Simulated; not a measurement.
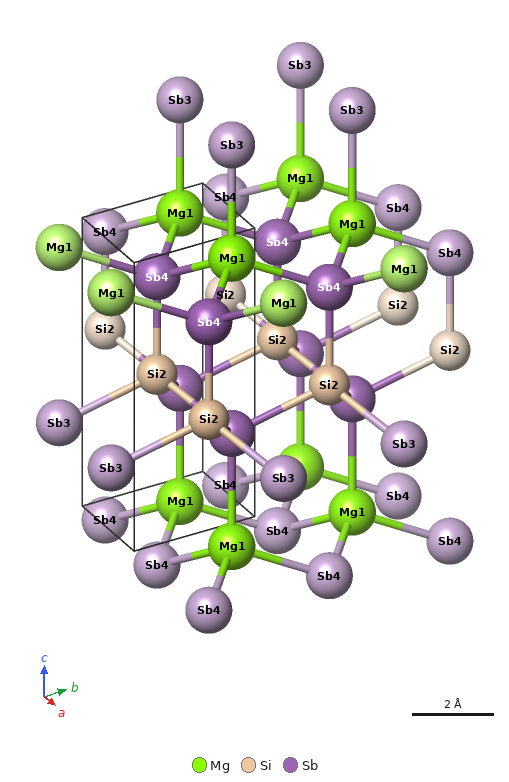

Fig. 1: The structure (ball-and-stick view of the cell of the calculation, repeated 2 × 2 × 1, seen slightly off an axis; neighbours outside the cell are drawn fainter; atoms are numbered from 1 in the order of the input). An atom can appear more than once, as a periodic image.

**Run report: MgSb2Si, Wannier-function calculation**

The run: Wannier-function calculation of MgSb2Si (P3m1, 4 atoms in the cell). Method and program: DFT, PBE, plane waves, PAW, no spin polarisation.

The structure was built on a prototype by a generator; it need not be a known phase. The geometry comes from this level: r2SCAN. It belongs to a series of runs on one base structure; here: plain search. Figures and captions count atoms from 1; the log counts them from 0 in places.

Output
```
Mg: the file doesn't list 3p, so it is added from the neutral free atom; the dataset's partial waves leave at most 1.8e-2 of an orbital's norm unspanned inside its sphere
scf.n_extra_bands = 16 over 22 filled bands (N_el = 44.0): the run solves 38 bands
Engine: dft, aarch64-unknown-linux-gnu
Pseudopotentials: kind: paw
Pseudopotential: Mg, paw, valence charge 10, recommended cutoff 420 eV (normal), Mg.paw
Pseudopotential: Si, paw, valence charge 4, recommended cutoff 420 eV (normal), Si.paw
Pseudopotential: Sb, paw, valence charge 15, recommended cutoff 420 eV (normal), Sb.paw
Functional definition: PBE
  parameter kappa = 0.804
  parameter beta = 0.06672455060314922
  exchange = pbe_x(kappa = kappa, mu = beta*pi^2/3)
  correlation = pbe_c(beta = beta)
Crystal: 4 atoms, lattice volume = 122.969 Å³
Basis set: ecut = 420 eV, 2407 PW (Γ)
Bands: 38, of which v1, the nominal top of the filled ones, is band 22 counted from 1 (21 counted from 0)
Symmetry: 6 space group operations
Space group: P3m1 (ITA 156), of the structure as read, at distance tolerance 5.0e-5 Å
k-points: 24 of 144 (time reversal used)
Non-local potential: Mg, projectors of the file, l = 0: 3, l = 1: 2, l = 2: 1
Non-local potential: Si, projectors of the file, l = 0: 2, l = 1: 2, l = 2: 2
Non-local potential: Sb, projectors of the file, l = 0: 2, l = 1: 2, l = 2: 2, l = 3: 2
PAW form: soft (Blöchl's): semilocal exchange-correlation on the pseudo side does not see the compensation charge
PAW one-centre angular grid: Mg, 110 points (default); XC on 64 Gauss nodes
PAW one-centre angular grid: Si, 110 points (default); XC on 64 Gauss nodes
PAW one-centre angular grid: Sb, 590 points (default); XC on 64 Gauss nodes
Initial density: superposition of atomic densities (neutral atoms: chi_scale 0, normalization atom), corrected by the library's trained network
Initial wavefunctions: pseudopotential atomic-orbital guess
Functional: x = pbe(κ = 0.804, μ = 0.2195149727645171), c = pbe(β = 0.06672455060314922)
SCF iter   1: F=—  HF=-15528.268909 eV  |F-HF|=—  |Δ(HF+E_count)|=         —  Δρ=2.83e-3  dr2=7.78e-2  ethr=1.77e-3  ⟨swp⟩=7.0  Hψ=4693  notcnv=0  defer=131
preconditioner: auto → LDOS  [metal: Δε(μ)=0.009 eV  Ē_g=11.095 eV  σ=0.020 eV  W_gap=0.12  n_scr=22 (ndim 8)  ℏωp=13.4 eV  f_vac=0.043  D(μ)=1.75/eV (n_scr^D=2)  β→1.0]
SCF iter   2: F=—  HF=-15528.256370 eV  |F-HF|=—  |Δ(HF+E_count)|=   1.25e-2  Δρ=1.79e-3  dr2=1.28e-2  ethr=1.77e-4  ⟨swp⟩=3.3  Hψ=1596  notcnv=0  defer=246
SCF iter   3: F=—  HF=-15528.254118 eV  |F-HF|=—  |Δ(HF+E_count)|=   2.25e-3  Δρ=8.25e-4  dr2=2.03e-3  ethr=2.91e-5  ⟨swp⟩=2.6  Hψ=1283  notcnv=0  defer=246
SCF iter   4: F=—  HF=-15528.253683 eV  |F-HF|=—  |Δ(HF+E_count)|=   4.35e-4  Δρ=1.37e-4  dr2=3.28e-5  ethr=4.62e-6  ⟨swp⟩=2.0  Hψ=1179  notcnv=0  defer=246
SCF iter   5: F=—  HF=-15528.253691 eV  |F-HF|=—  |Δ(HF+E_count)|=   8.17e-6  Δρ=5.69e-5  dr2=5.68e-6  ethr=7.44e-8  ⟨swp⟩=2.0  Hψ=1064  notcnv=0  defer=246
SCF iter   6: F=—  HF=-15528.253692 eV  |F-HF|=—  |Δ(HF+E_count)|=   7.49e-7  Δρ=1.31e-5  dr2=2.85e-7  ethr=1.29e-8  ⟨swp⟩=2.0  Hψ=1007  notcnv=0  defer=246
SCF iter   7: F=-15528.253692 eV  HF=-15528.253692 eV  |F-HF|=3.75e-9  |Δ(HF+E_count)|=   2.84e-7  Δρ=5.23e-6  dr2=4.25e-8  ethr=2.27e-10  ⟨swp⟩=12.6  Hψ=5195  notcnv=0
SCF 1 converged in 7 iterations: F = -15528.253692 eV  dr2 = 4.25e-8
  greatest PAW one-centre occupation: 1.000 electrons in one spin orbital (limit 2), on the Mg atom at site 0 (counted from 0), in its partial waves of l = 0
```

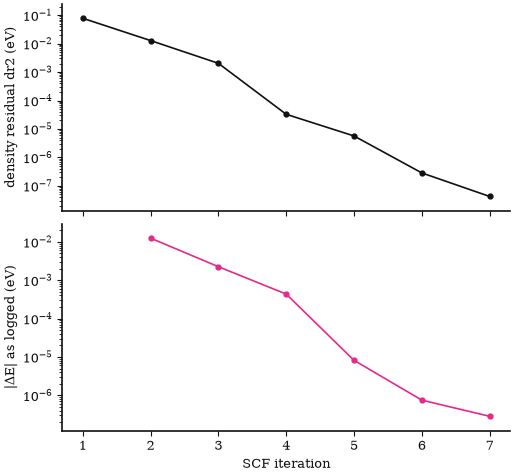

Fig. 2: Convergence of the self-consistent field: density residual dr2 and size of the energy change against the SCF iteration. The residual falls at every step.

```
NSCF: frozen V_eff on 93 k-points
NSCF: frozen V_eff on 17 k-points
WARN: eigensolver did not converge in 15 slots of this pass, the one above among them; of largest residual over every band (k=16): 1 band(s) unlocked (lowest unlocked band 37, counted from 0; max residual 2.79e-3 eV among the unlocked bands, 2.79e-3 eV over every band); of lowest unlocked band (k=1): band 36
the Wannier pass solved 17 of the 72 points of its mesh, and has the states at the others by symmetry: states obtained by the crystal's operations at points that were solved too leave a residual of 2.70e-13 eV (read by the count's bands and the next), within 8.33e-6 eV
NSCF: frozen V_eff on 17 k-points
the Wannier pass solved 17 of the 72 points of its mesh, and has the states at the others by symmetry: states obtained by the crystal's operations at points that were solved too leave a residual of 3.38e-13 eV (read by the count's bands and the next), within 8.33e-6 eV
SCF converged after 7 iterations
Free energy (F): -15528.253692 eV
Harris-Foulkes:  -15528.253692 eV  (|F-HF|=3.75e-9)
Internal energy: -15528.250928 eV  (E = F + TS)
E sigma→0 (E₀):  -15528.252310 eV
Entropy (-TS):   -0.002764 eV (-0.691 meV/atom)
Fermi energy:    6.212559 eV
--- Per-component energies (eV) ---
  E_band       = -781.889887
  E_kinetic    = 528.648487
  E_local      = -5678.767201  (includes V_loc(G=0)·N_el)
  E_nonlocal   = 847.385889
  E_hartree    = 2409.407669
  E_xc         = -359.541329
  E_vxc        = -274.685508  (∫ρ·V_xc dr)
  E_paw        = -9957.829093  (= ΣΔE_a)
  E_vpaw       = -1023.289742  (= ΣTr[D̂ρ^β])
  E_aug_tail   = 0.000000  (compensation charges beyond the density's cutoff)
  E_ewald      = -3317.555349
  E_smearing   = -0.002764  (= −TS)
  E_closure    = 0.000000  (closes the sum)
  Σ components = -15528.253692   (vs F -15528.253692, Δ=0.00e0)
--- Band table (eV; the first three rows and the last of 24) ---
  k-point 0: bands = ["-69.4417", "-36.2033", "-36.1924", "-36.1924", "-23.0704", "-23.0704", "-22.9923", "-22.9923", "-22.9753", "-21.9229", "-21.8666", "-21.8666", "-21.7753", "-21.7753", "-5.2707", "-3.1458", "0.0662", "4.3078", "4.3078", "4.9447", "5.4181", "6.4501", "6.4501", "8.0402", "8.0402", "8.2975", "9.7366", "11.7152", "11.7152", "12.0612", "12.1243", "12.1243", "13.4148", "13.9695", "13.9695", "14.0997", "15.1196", "16.4710"]
  k-point 1: bands = ["-69.4417", "-36.2033", "-36.1924", "-36.1924", "-23.0704", "-23.0704", "-22.9923", "-22.9923", "-22.9752", "-21.9229", "-21.8666", "-21.8666", "-21.7753", "-21.7753", "-5.2290", "-3.3128", "0.5005", "3.9905", "4.3318", "4.3318", "5.6226", "6.3585", "6.3585", "8.1027", "8.1027", "9.0589", "9.6985", "11.4384", "11.4384", "12.2606", "12.5548", "12.5548", "13.0167", "14.2993", "14.5698", "14.5698", "14.6878", "15.7434"]
  k-point 2: bands = ["-69.4417", "-36.2033", "-36.1924", "-36.1924", "-23.0704", "-23.0704", "-22.9923", "-22.9923", "-22.9752", "-21.9229", "-21.8666", "-21.8666", "-21.7753", "-21.7753", "-5.1830", "-3.4678", "1.0772", "3.1397", "4.3571", "4.3571", "5.6853", "6.2713", "6.2713", "8.1614", "8.1614", "9.1401", "10.8886", "11.2388", "11.2388", "11.5940", "12.5822", "13.2728", "13.2728", "14.0127", "14.3590", "14.3590", "15.7078", "15.9440"]
  k-point 23: bands = ["-69.4417", "-36.2033", "-36.1926", "-36.1926", "-23.0689", "-23.0674", "-22.9935", "-22.9933", "-22.9726", "-21.9208", "-21.8678", "-21.8672", "-21.7736", "-21.7733", "-3.2972", "-3.2246", "-1.1310", "1.9430", "2.3940", "3.6631", "3.8305", "4.9957", "7.1734", "8.2847", "9.0287", "10.0632", "10.3641", "10.4340", "11.6930", "13.3558", "13.4754", "13.7355", "15.4291", "15.7857", "15.8233", "16.8640", "17.2267", "18.3810"]
Wannier search: line search 1 of at most 1000: gauge-dependent spread (as the search counts it) 15.9472511 Å², largest recent change 4.4e0 Å² against conv_tol 1.0e-8 Å², 0 stops escaped
Wannier search: line search 100 of at most 1000: gauge-dependent spread (as the search counts it) 6.7542827 Å², largest recent change 3.8e-5 Å² against conv_tol 1.0e-8 Å², 0 stops escaped
Wannier search: line search 200 of at most 1000: gauge-dependent spread (as the search counts it) 5.7818418 Å², largest recent change 2.2e-2 Å² against conv_tol 1.0e-8 Å², 0 stops escaped
Wannier search: line search 300 of at most 1000: gauge-dependent spread (as the search counts it) 4.4650216 Å², largest recent change 1.5e-3 Å² against conv_tol 1.0e-8 Å², 0 stops escaped
Wannier search: line search 400 of at most 1000: gauge-dependent spread (as the search counts it) 4.4299721 Å², largest recent change 4.7e-5 Å² against conv_tol 1.0e-8 Å², 0 stops escaped
Wannier search: line search 500 of at most 1000: gauge-dependent spread (as the search counts it) 4.4292439 Å², largest recent change 5.3e-7 Å² against conv_tol 1.0e-8 Å², 0 stops escaped
WARN: [file] 150 periodic images of 150 elements of H(R) lie 4.88e-4 to 1.95e-3 Å beyond their element's nearest image, near the 9.77e-4 Å window within which an element is shared among its images; whether they share it moves the interpolated H(k) by 3.8e-2 eV (Frobenius norm, root mean square over the Brillouin zone); at the model's own mesh points H(k) does not change
```

File v_z.tsv
```
# z_ang	v_es[eV]	v_tot[eV]
# format = dft-planar-average/11
# xc	pbe
# density_cutoff_ev	1680
# datasets	Mg=:simpson_from_first_knot:soft	Si=:simpson_from_first_knot:soft	Sb=:simpson_from_first_knot:soft
# lattice	4.378325600	0.000000000	0.000000000
# lattice	-2.189162800	3.791741196	0.000000000
# lattice	0.000000000	0.000000000	7.407114495
# sites	4
# site	12	-0.000000000	2.527827464	-0.085206169
# site	14	2.189162800	1.263913732	3.861128834
# site	51	-0.000000000	2.527827464	2.820102683
# site	51	2.189162800	1.263913732	6.366425019
0.000000	1.440386e-1	-8.745646e0
0.148142	1.613237e0	-6.662795e0
0.296285	3.341529e0	-4.249300e0
0.444427	5.022180e0	-1.850520e0
0.592569	6.349119e0	1.257996e-1
0.740711	7.258430e0	1.447605e0
0.888854	7.894245e0	2.245558e0
1.036996	8.361376e0	2.798872e0
1.185138	8.651187e0	3.066575e0
1.333281	8.747404e0	3.012476e0
1.481423	8.626295e0	2.694159e0
1.629565	8.241347e0	2.055660e0
1.777707	7.489635e0	9.315857e-1
1.925850	6.343864e0	-7.038528e-1
2.073992	5.001845e0	-2.621229e0
2.222134	3.717904e0	-4.570635e0
2.370277	2.638941e0	-6.362196e0
2.518419	1.786910e0	-7.882216e0
2.666561	1.124296e0	-9.101370e0
2.814704	5.776984e-1	-1.005084e1
2.962846	8.487260e-2	-1.076972e1
3.110988	-4.921758e-1	-1.136529e1
3.259130	-1.220501e0	-1.196248e1
3.407273	-1.820316e0	-1.241234e1
3.555415	-2.008150e0	-1.240748e1
3.703557	-1.687789e0	-1.180333e1
3.851700	-9.422124e-1	-1.066274e1
3.999842	1.101050e-1	-9.116466e0
4.147984	1.466556e0	-7.178007e0
4.296126	3.119018e0	-4.885447e0
4.444269	4.901937e0	-2.530926e0
4.592411	6.521046e0	-5.195615e-1
4.740553	7.656023e0	8.944043e-1
4.888696	8.309489e0	1.679855e0
5.036838	8.583784e0	1.929818e0
5.184980	8.462688e0	1.710509e0
5.333122	7.883425e0	9.165051e-1
5.481265	6.861245e0	-4.930590e-1
5.629407	5.629582e0	-2.277806e0
5.777549	4.450492e0	-4.125999e0
5.925692	3.461920e0	-5.799086e0
6.073834	2.675211e0	-7.176293e0
6.221976	2.045494e0	-8.225833e0
6.370118	1.523087e0	-8.970288e0
6.518261	1.067021e0	-9.508475e0
6.666403	5.487314e-1	-1.000446e1
6.814545	-1.302731e-1	-1.056686e1
6.962688	-8.208926e-1	-1.101728e1
7.110830	-1.157179e0	-1.100562e1
7.258972	-8.421426e-1	-1.025994e1
```

File wannier.spreads.toml
```
omega_i_ang2 = 25.284754534368517
omega_d_ang2 = 0.04473846353201651
omega_od_ang2 = 4.384497199891093
omega_total_ang2 = 29.713990197791627
least_projectability = 0.5980666629473006
b_vectors_match_mmn = true
n_iter = 589
converged = true
dis_converged = true
dis_n_iter = 1057
dis_n_moved = 0

[[wannier]]
r = [2.1891627566986807, 1.9949518780223887, 4.004730884403489]
spread = 1.5916231468215116

[[wannier]]
r = [2.8222603628306886, 0.8983945740560423, 4.00473094473412]
spread = 1.591625818145328

[[wannier]]
r = [1.5560652574773604, 0.8983946408103346, 4.0047304943216036]
spread = 1.5916262172896083

[[wannier]]
r = [2.189162988447616, 1.2639136706347687, 2.9929371360108292]
spread = 1.6053167007670819

[[wannier]]
r = [0.00003439954377348312, 1.8284103416948996, 2.696841520650692]
spread = 1.8062282531696212

[[wannier]]
r = [0.6057306303697828, 2.877506296308056, 2.6968408080996547]
spread = 1.80623060770065

[[wannier]]
r = [-0.6056145133908515, 2.8774790098144867, 2.696556119781684]
spread = 1.8062560660864566

[[wannier]]
r = [2.795082049525111, 0.9141580610552932, 6.4960041007426]
spread = 1.835098965978851

[[wannier]]
r = [2.189225409369188, 1.9635315294792448, 6.496005985346568]
spread = 1.835104709542648

[[wannier]]
r = [1.5834325254990154, 0.9141949325269271, 6.496467457608514]
spread = 1.8351690394730227

[[wannier]]
r = [-0.00000002132385641181098, 2.5278273916460416, -1.377244020728443]
spread = 1.8999956992009235

[[wannier]]
r = [-0.00014809883467230102, 2.5279134331718303, 3.4520605681944905]
spread = 1.9688604225632922

[[wannier]]
r = [2.188916685788141, 1.2637725685060595, 5.775162634350414]
spread = 2.0381695671554425

[[wannier]]
r = [0.824706676561074, 3.0039710403383793, 0.6442942812543201]
spread = 2.1675531291507593

[[wannier]]
r = [-0.8247054488798581, 3.003970694566635, 0.6442921864153937]
spread = 2.1675607560771724

[[wannier]]
r = [0.00000006388905383182183, 1.5755422393021696, 0.6442885148396443]
spread = 2.1675710986693826
```

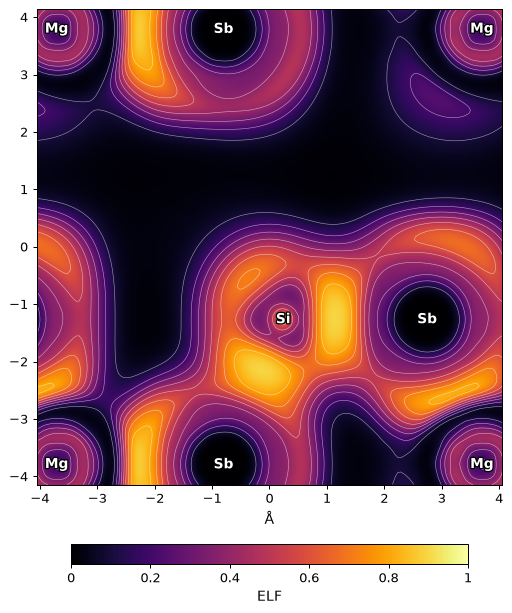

Fig. 3: ELF on the (110) plane of the conventional cell. Atoms in the plane: Mg, Si and Sb. Si–Sb (2.51 Å): the ELF is about 0.75 at the midpoint. Mg–Sb (2.70 Å): the ELF is about 0.80 at the midpoint. Si–Sb (2.73 Å): the ELF is about 0.80 at the midpoint. Mg–Sb (2.91 Å): the ELF is about 0.90 at the midpoint. Core electrons are frozen (PAW), so the fields are smoothed inside the atomic spheres.

This output came from the following input.

The input
```yaml
crystal:
  lattice:
    - [4.3783256004, 0.0, 0.0]
    - [-2.1891628002, 3.7917411959, 0.0]
    - [0.0, 0.0, 7.4071144951]
  atoms:
    - { symbol: Mg, position: [0.3333333333, 0.6666666667, -0.0115032877] }
    - { symbol: Si, position: [0.6666666667, 0.3333333333, 0.5212730054] }
    - { symbol: Sb, position: [0.3333333333, 0.6666666667, 0.3807289174] }
    - { symbol: Sb, position: [0.6666666667, 0.3333333333, 0.8595013649] }
kpoints:
  mp_grid: { grid: [6, 6, 4] }
  band_path:
    path:
      - [[0.0, 0.0, 0.0], [0.5, -1.491401969476e-17, -1.242559607254e-33], [0.3333333333333, 0.3333333333333, -1.669382967529e-33], [0.0, 0.0, 0.0], [8.578808830799e-52, -6.075674302086e-51, 0.5], [0.5, -1.491401969476e-17, 0.5], [0.3333333333333, 0.3333333333333, 0.5], [8.578808830799e-52, -6.075674302086e-51, 0.5]]
      - [[0.5, -1.491401969476e-17, 0.5], [0.5, -1.491401969476e-17, -1.242559607254e-33]]
      - [[0.3333333333333, 0.3333333333333, 0.5], [0.3333333333333, 0.3333333333333, -1.669382967529e-33]]
    npoints: 10
hamiltonian:
  xc: pbe
scf:
  occupations: { method: fermi_dirac, width: 0.02 }
  n_extra_bands: 16
output:
  forces: false
  stress: false
  eigenvalues: true
  wannier:
    kmesh: [6, 6, 2]
    projections:
      - { species: Sb, l: s, shell: 5 }
      - { species: Sb, l: p, shell: 5 }
      - { species: Si, l: s, shell: 3 }
      - { species: Si, l: p, shell: 3 }
      - { species: Mg, l: s, shell: 3 }
      - { species: Mg, l: p, shell: 3 }
    minimise: true
    write_hr: true
    conv_tol: 1.0e-08
    max_iter: 1000
    disentanglement: { window: [-19.55, 22.45], frozen_window: [-1.55, 7.95] }
    stability_check: false
  write_density: true
  write_potential: true
  elf: true
  volumetric_format: npy
```

File wannier.win
```
! dft wannier90 interface
! projections by site (counted from 0) and shell: 2 5S, 3 5S, 2 5P, 3 5P, 1 3S, 1 3P, 0 3S, 0 3P
! states of the run's bands (counted from 1): 1-49
num_bands = 49
num_wann  = 16
num_iter  = 2000
conv_tol = 1e-8
conv_window = 5
dis_win_min = -19.55
dis_win_max = 22.45
dis_froz_min = -1.55
dis_froz_max = 7.95
dis_num_iter = 10000
guiding_centres = true
shell_list = 2 1
write_hr = true

begin unit_cell_cart
Ang
        4.378325600350259                      0.0                      0.0
      -2.1891628001751293       3.7917411959430773                      0.0
                      0.0                      0.0             7.4071144951
end unit_cell_cart

begin atoms_frac
Mg       0.33333333333333326       0.6666666666666666            -0.0115032877
Si        0.6666666666666666       0.3333333333333333             0.5212730054
Sb       0.33333333333333326       0.6666666666666666             0.3807289174
Sb        0.6666666666666666       0.3333333333333333             0.8595013649
end atoms_frac

mp_grid = 6 6 2
```

Command:
```bash
dft run input.yaml --threads 4 --pin off --max-ram 3686MiB --backend cpu --events-out ev --progress --plain --runs-dir out
```

Key numbers

```csv
quantity,value
outcome,converged
space group (tolerance 0.01 Å),P3m1 (156)
electrons treated,44
free energy,−15528.2537 eV
total spread of the Wannier functions,29.714 Å²
Fermi energy,6.213 eV
band gap,none (metallic)
hardware,"4 threads of Arm Neoverse V1, 24 GiB of memory available, shared host"
wall time,20 s (CPU time 74 s)
peak memory,0.54 GiB
```

Remarks

Settings chosen away from the usual ones: plain search. Warnings of the run: the eigensolver left some states unconverged.
